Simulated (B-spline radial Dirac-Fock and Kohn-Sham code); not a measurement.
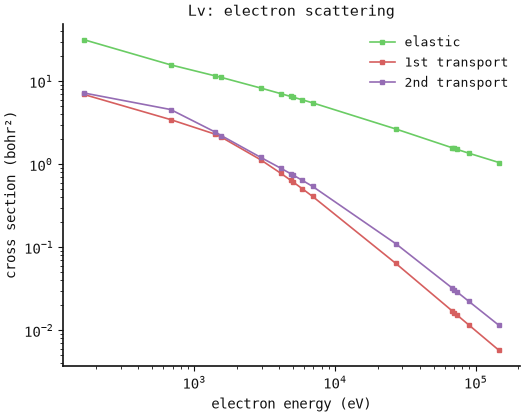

Figure. Integrated elastic and transport cross sections for electrons against energy. It refers to atomic Lv. Level of theory: Dirac partial waves in the static Dirac–Fock field with Furness–McCarthy exchange, no polarisation or absorption; calculated with a radial B-spline solver.

The elastic and first transport cross sections are 31.8 and 6.96 bohr² at 163 eV, 5.98 and 0.507 bohr² at 5.85 keV and 1.05 and 0.00573 bohr² at 146 keV. Their ratio goes from 4.6 through a lowest value of 4.6 at 678 eV and then grows to 180 as the scattering turns forward. The model is rough under about 200 eV.
